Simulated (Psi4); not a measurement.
**Property calculation, with input and output: AsH3**

AsH3, SMILES [AsH3], computed with M06-2X/def2-TZVP, RKS (Psi4 1.11).

The geometry comes from this level: PBE0-D4/def2-TZVP.

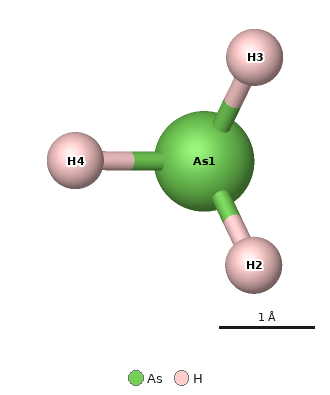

Figure 1. The input geometry (ball-and-stick view, seen on its broad side; atoms are numbered from 1 in the order of the input).

**Summary**

```csv
quantity,value
outcome,converged
total energy,−2225.411247 hartree
basis functions,66
HOMO,−8.91 eV
LUMO,1.53 eV
dipole moment,0.42 D
hardware,"1 thread of Intel Xeon (Sapphire Rapids), 16 GiB of memory available, shared host"
wall time,9 s
peak memory,1.2 GiB
```

These settings are looser than, or depart from, a standard set-up, so the numbers are not reference values for this system. The record of the run, not the program, notes: Coulomb fitting set used for exchange.

**Input file (calc.in)**
```
memory 1.6 GB

molecule {
  As    -0.40780290     0.92143046    -0.65384524
  H      0.66121517     1.19109438     2.00197586
  H     -2.01822750    -1.33320178     0.11546227
  H      1.76481523    -0.77951203    -1.46359288
  units bohr
  symmetry c1
}

set basis def2-TZVP
set puream true
set scf_type df
set dft_radial_points 99
set dft_spherical_points 590
set df_basis_scf def2-universal-jfit

e, wfn = energy('m06-2x', return_wfn=True)
oeprop(wfn, 'DIPOLE', 'QUADRUPOLE', 'MULLIKEN_CHARGES', 'LOWDIN_CHARGES')
```

Launch command:
```bash
psi4 -i calc.in -o calc.out -n 1
```

**Log**
```
Psi4 1.11 release

   => Loading Basis Set <=

    Name: DEF2-TZVP
    Role: ORBITAL
    Keyword: BASIS

         ---------------------------------------------------------
                                   SCF
                              RKS Reference
                        1 Threads,   1525 MiB Core
         ---------------------------------------------------------

  ==> Geometry <==

    Molecular point group: c1
    Full point group: C1

    Geometry (in Bohr), charge = 0, multiplicity = 1:

       Center              X                  Y                   Z               Mass
    ------------   -----------------  -----------------  -----------------  -----------------
         AS          -0.021091467239     0.047658603639    -0.033816717615    74.921594570000
         H            1.047926602761     0.317322523639     2.622004382385     1.007825032230
         H           -1.631516067239    -2.206973636361     0.735490792385     1.007825032230
         H            2.151526662761    -1.653283886361    -0.843564357615     1.007825032230

  Running in c1 symmetry.

  Rotational constants: A =      3.74442  B =      3.74426  C =      3.49086 [cm^-1]
  Rotational constants: A = 112254.75149  B = 112250.16846  C = 104653.23336 [MHz]
  Nuclear repulsion =   35.153177912119610

  Charge       = 0
  Multiplicity = 1
  Electrons    = 36
  Nalpha       = 18
  Nbeta        = 18

  ==> Algorithm <==

  SCF Algorithm Type is DF.
  DIIS enabled.
  MOM disabled.
  Fractional occupation disabled.
  Guess Type is SAD.
  Energy threshold   = 1.00e-06
  Density threshold  = 1.00e-06
  Integral threshold = 1.00e-12

  ==> Primary Basis <==

  Basis Set: DEF2-TZVP
    Blend: DEF2-TZVP
    Number of shells: 28
    Number of basis functions: 66
    Number of Cartesian functions: 73
    Spherical Harmonics?: true
    Max angular momentum: 3

  ==> DFT Potential <==

   => LibXC <=

    Version 7.1.2

   => Composite Functional: M06-2X <=

    Deriv               =              1
    GGA                 =           TRUE
    Meta                =           TRUE

    Exchange Hybrid     =           TRUE
    MP2 Hybrid          =          FALSE

   => Exchange Functionals <=

    1.0000   XC_HYB_MGGA_X_M06_2X

   => Exact (HF) Exchange <=

    0.5400               HF

   => Correlation Functionals <=

    1.0000   XC_MGGA_C_M06_2X

   => LibXC Density Thresholds  <==

    XC_MGGA_C_M06_2X:  1.00E-12
    XC_HYB_MGGA_X_M06_2X:  1.00E-15

   => Molecular Quadrature <=

    Radial Scheme          =       TREUTLER
    Pruning Scheme         =           NONE
    Nuclear Scheme         =       TREUTLER

    Blocking Scheme        =         OCTREE
    BS radius alpha        =              1
    Pruning alpha          =              1
    Radial Points          =             99
    Spherical Points       =            590
    Total Points           =         222936
    Total Blocks           =           1643
    Max Points             =            256
    Max Functions          =             66
    Weights Tolerance      =       1.00E-15

   => Loading Basis Set <=

    Name: DEF2-UNIVERSAL-JFIT
    Role: JKFIT
    Keyword: DF_BASIS_SCF

  ==> Integral Setup <==

  DFHelper Memory: AOs need 0.004 GiB; user supplied 0.162 GiB.
  SCF_SUBTYPE=INCORE selected. In-core MEM_DF algorithm will be used.
  Using in-core AOs.

  ==> MemDFJK: Density-Fitted J/K Matrices <==

    J tasked:                   Yes
    K tasked:                   Yes
    wK tasked:                   No
    Memory [MiB]:               166
    Algorithm:                 Core
    Schwarz Cutoff:           1E-12
    Mask sparsity (%):       0.0000
    Fitting Condition:        1E-10

   => Auxiliary Basis Set <=

  Basis Set: DEF2-UNIVERSAL-JFIT
    Blend: DEF2-UNIVERSAL-JFIT
    Number of shells: 33
    Number of basis functions: 91
    Number of Cartesian functions: 109
    Spherical Harmonics?: true
    Max angular momentum: 4

  Cached 100.0% of DFT collocation blocks in 0.955 [GiB].

  Minimum eigenvalue in the overlap matrix is 1.4554623411E-02.
  Reciprocal condition number of the overlap matrix is 3.0816720782E-03.
    Using symmetric orthogonalization.

  ==> Pre-Iterations <==

  SCF Guess: Superposition of Atomic Densities via on-the-fly atomic UHF (no occupation information).

   -------------------------
    Irrep   Nso     Nmo
   -------------------------
     A         66      66
   -------------------------
    Total      66      66
   -------------------------

  ==> Iterations <==

                           Total Energy        Delta E     RMS |[F,P]|

   @DF-RKS iter SAD: -2222.50625987840294   -2.22251e+03   0.00000e+00
   @DF-RKS iter   1: -2224.43688368072344   -1.93062e+00   3.60532e-02 DIIS/ADIIS
   @DF-RKS iter   2: -2224.14454349180733    2.92340e-01   4.73711e-02 DIIS/ADIIS
   @DF-RKS iter   3: -2225.40730954660194   -1.26277e+00   1.36969e-03 DIIS/ADIIS
   @DF-RKS iter   4: -2225.41068028952304   -3.37074e-03   5.15288e-04 DIIS/ADIIS
   @DF-RKS iter   5: -2225.41123915931303   -5.58870e-04   5.85233e-05 DIIS
   @DF-RKS iter   6: -2225.41124686458852   -7.70528e-06   1.11621e-05 DIIS
   @DF-RKS iter   7: -2225.41124735560243   -4.91014e-07   2.61955e-06 DIIS
   @DF-RKS iter   8: -2225.41124738458393   -2.89815e-08   3.74126e-07 DIIS
  Energy and wave function converged.

  ==> Post-Iterations <==

   Electrons on quadrature grid:
      Ntotal   =   36.0000001493 ; deviation = 1.493e-07

    Orbital Energies [Eh]
    ---------------------

    Doubly Occupied:

       1A   -426.669906     2A    -53.328337     3A    -47.946498
       4A    -47.946324     5A    -47.946324     6A     -7.068974
       7A     -5.175109     8A     -5.175109     9A     -5.171559
      10A     -1.686099    11A     -1.686098    12A     -1.681308
      13A     -1.681308    14A     -1.678703    15A     -0.705264
      16A     -0.421335    17A     -0.421331    18A     -0.327311

    Virtual:

      19A      0.056357    20A      0.056361    21A      0.070905
      22A      0.231518    23A      0.231519    24A      0.243206
      25A      0.243372    26A      0.243373    27A      0.332791
      28A      0.428808    29A      0.435820    30A      0.435821
      31A      0.545506    32A      0.545513    33A      0.622817
      34A      1.054192    35A      1.054196    36A      1.077853
      37A      1.089567    38A      1.128414    39A      1.128431
      40A      1.153861    41A      1.153865    42A      1.232235
      43A      1.346210    44A      1.374302    45A      1.374329
      46A      1.722011    47A      1.722041    48A      1.779166
      49A      1.866838    50A      2.011601    51A      2.011627
      52A      2.194392    53A      2.298675    54A      2.298688
      55A      2.446329    56A      2.446337    57A      2.452897
      58A      2.702582    59A      2.931770    60A      2.931782
      61A      3.202290    62A      3.204431    63A      3.204432
      64A      3.567159    65A      3.567166    66A      6.128897

    Final Occupation by Irrep:
              A
    DOCC [    18 ]
    NA   [    18 ]
    NB   [    18 ]

  @DF-RKS Final Energy: -2225.41124738458393

   => Energetics <=

    Nuclear Repulsion Energy =             35.1531779121196095
    One-Electron Energy =               -3176.7490300363256210
    Two-Electron Energy =                 955.5685807721267793
    DFT Exchange-Correlation Energy =     -39.3839760325050037
    Empirical Dispersion Energy =           0.0000000000000000
    VV10 Nonlocal Energy =                  0.0000000000000000
    Total Energy =                      -2225.4112473845839304

Computation Completed

Properties will be evaluated at   0.000000,   0.000000,   0.000000 [a0]

Properties computed using the SCF density matrix

 Multipole Moments:

 ------------------------------------------------------------------------------------
     Multipole            Electronic (a.u.)      Nuclear  (a.u.)        Total (a.u.)
 ------------------------------------------------------------------------------------

 L = 1.  Multiply by 2.5417464519 to convert [e a0] to [Debye]
 Dipole X            :         -0.8164214            0.8719188            0.0554974
 Dipole Y            :          1.8447477           -1.9702011           -0.1254534
 Dipole Z            :         -1.3089630            1.3979791            0.0890162
 Magnitude           :                                                    0.1635310

 ------------------------------------------------------------------------------------

	total time  =          7 seconds =       0.12 minutes

Properties will be evaluated at   0.000000,   0.000000,   0.000000 [a0]
OEProp: No title given, name of density matrix used for the following properties is 'SCF density'

 Multipole Moments:

 ------------------------------------------------------------------------------------
     Multipole            Electronic (a.u.)      Nuclear  (a.u.)        Total (a.u.)
 ------------------------------------------------------------------------------------

 L = 1.  Multiply by 2.5417464519 to convert [e a0] to [Debye]
 Dipole X            :         -0.8164214            0.8719188            0.0554974
 Dipole Y            :          1.8447477           -1.9702011           -0.1254534
 Dipole Z            :         -1.3089630            1.3979791            0.0890162
 Magnitude           :                                                    0.1635310

 L = 2.  Multiply by 1.3450342976 to convert [e a0^2] to [Debye ang]
 Quadrupole XX       :        -23.5108261            8.4037419          -15.1070842
 Quadrupole XY       :          0.0393479            0.3429880            0.3823359
 Quadrupole XZ       :         -0.0276048           -0.2437110           -0.2713159
 Quadrupole YY       :        -23.5815935            7.7797281          -15.8018653
 Quadrupole YZ       :          0.0627077            0.5502789            0.6129866
 Quadrupole ZZ       :        -23.5380185            8.1651923          -15.3728262
 Traceless XX        :          0.0326533            0.2875211            0.3201744
 Traceless YY        :         -0.0381141           -0.3364927           -0.3746067
 Traceless ZZ        :          0.0054608            0.0489716            0.0544324

 ------------------------------------------------------------------------------------
  Mulliken Charges: (a.u.)
   Center  Symbol    Alpha    Beta     Spin     Total
       1    AS    16.61757 16.61757  0.00000 -0.23513
       2     H     0.46081  0.46081  0.00000  0.07838
       3     H     0.46081  0.46081  0.00000  0.07839
       4     H     0.46082  0.46082  0.00000  0.07837

   Total alpha = 18.00000, Total beta = 18.00000, Total charge =  0.00000

  Lowdin Charges: (a.u.)
   Center  Symbol    Alpha    Beta     Spin     Total
       1    AS    16.44830 16.44830  0.00000  0.10340
       2     H     0.51723  0.51723  0.00000 -0.03447
       3     H     0.51724  0.51724  0.00000 -0.03447
       4     H     0.51723  0.51723  0.00000 -0.03447

  Total alpha = 18.00000, Total beta = 18.00000, Total charge =  0.00000

    Psi4 run time: 0:00:07.54
```

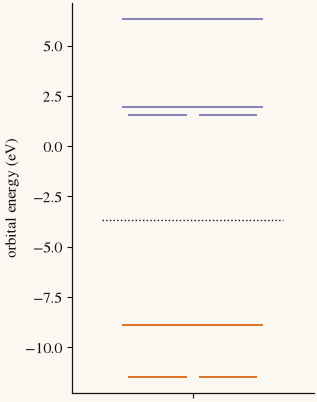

Figure 2. Orbital energies near the frontier; the dotted line parts filled from empty levels, and levels within 0.02 eV of each other stand side by side. Highest filled −8.91 eV, lowest empty 1.53 eV, 10.44 eV apart.
